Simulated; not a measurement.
```yaml
crystal:
  lattice:
    - [3.44435, 0.00000, 0.00000]
    - [0.00000, 5.81499, 0.00000]
    - [0.00000, 0.00000, 5.82232]
  atoms:
    - { symbol: Si, position: [0.50000, 0.00000, 0.57264] }
    - { symbol: Si, position: [0.00000, 0.75220, 0.94312] }
    - { symbol: O, position: [0.50000, 0.79092, 0.38614] }
    - { symbol: O, position: [0.00000, 0.00000, 0.08337] }
    - { symbol: O, position: [0.00000, 0.00000, 0.66181] }
    - { symbol: O, position: [0.50000, 0.76266, 0.84413] }
    - { symbol: Hf, position: [0.50000, 0.50000, 0.53043] }
    - { symbol: Si, position: [0.00000, 0.24780, 0.94312] }
    - { symbol: O, position: [0.50000, 0.20908, 0.38614] }
    - { symbol: O, position: [0.00000, 0.50000, 0.10407] }
    - { symbol: O, position: [0.00000, 0.50000, 0.70090] }
    - { symbol: O, position: [0.50000, 0.23734, 0.84413] }
```

Space group Pmm2; a cell that goes back to a database of computed crystals (as listed there, or changed since), not necessarily the ambient phase; started from the tetragonal host prototype, which need not be the ambient phase; not relaxed (largest force 0.4 eV/Å); computed pressure about 7 GPa in this cell.

These are results of DFT, PBE, plane waves, PAW, not measurements.

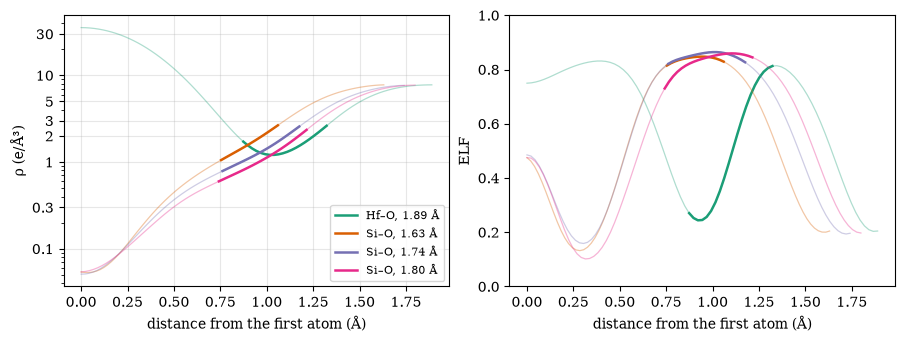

HfSi3O8. Valence charge density (pseudo) and ELF along straight lines between neighbouring atoms. Thin, pale parts lie inside the atomic spheres.

Core electrons are frozen (PAW), and the valence fields are smoothed inside the atomic spheres.

**What can be read from the curves?**

Hf–O (1.89 Å): the density is about 1.3 e/Å³ at the midpoint; the ELF peaks at about 0.80 in the valence shell of O, 0.5 Å from its nucleus, and drops to about 0.25 between the two atoms (no localised pair shows between them).
Si–O (1.63 Å): ρ is about 1.2 e/Å³ halfway; the ELF peaks at about 0.85 between the atoms.
Si–O (1.74 Å): ρ is about 1 e/Å³ halfway; the ELF peaks at about 0.85 between the atoms.
Si–O (1.80 Å): ρ at the midpoint is about 0.86 e/Å³; the ELF peaks at about 0.85 between the atoms.

Cost: the PBE band structure behind this (12 atoms in its input) needed 8.9 s of wall time on one NVIDIA H100 GPU, with 2 threads of AMD EPYC 7R13 (Zen 3). The machine was shared with other jobs. The program was a development build.
